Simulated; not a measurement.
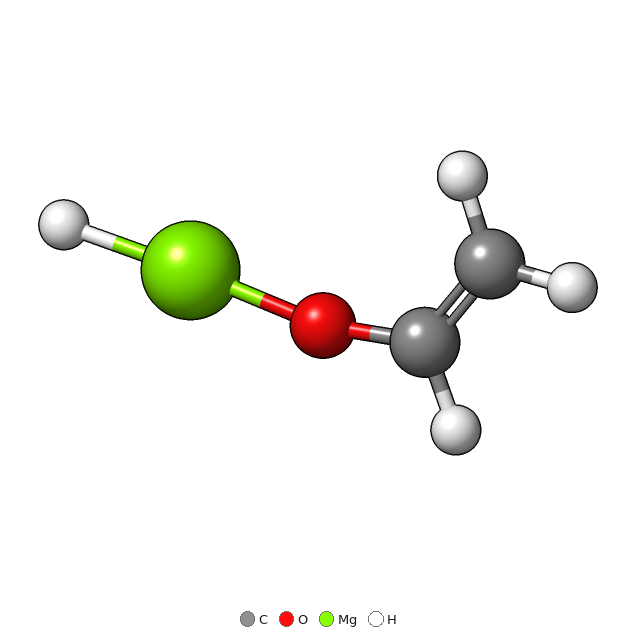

Computed geometry: PBE0-D4/def2-TZVP optimisation. No frequency run is at hand to confirm it as a minimum. Level of theory: RKS PBE0-D4/def2-TZVPP.

Predict the main results.

The species is C2H4MgO (`C=C[O][MgH]`).
- HOMO energy (Kohn–Sham orbital): −6.05 eV
- LUMO energy (Kohn–Sham orbital): −0.82 eV
- HOMO–LUMO gap: 5.22 eV
- dispersion correction: −10.1 kJ/mol

Run time: a run of the PBE0-D4/def2-TZVPP calculation behind this (8 atoms in its input) took 8.5 s of wall time on 2 threads of AMD EPYC 7571. The host was shared with other jobs. The program was a development build.
